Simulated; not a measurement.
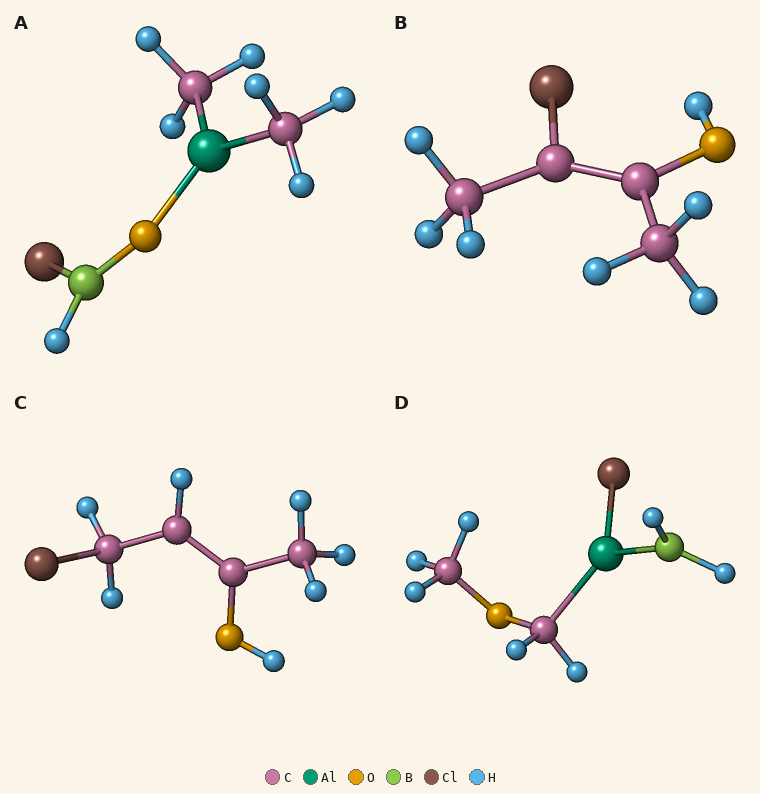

The picture comes from a calculation with the program.

Question: Match each picture to its SMILES.
(1) C/C(O)=C/CCl
(2) [BH2][Al]([Cl])[CH2]OC
(3) C/C(O)=C(\C)Cl
(4) [CH3][Al]([CH3])[O]BCl

Answer: A is (4), B is (3), C is (1), D is (2).

Run times: 4 timed runs behind this took 18 to 44 s of wall time each, on 2 threads of AMD EPYC 7R13, plus one NVIDIA H100 GPU for one of the runs. Shared hosts and GPUs; development build.
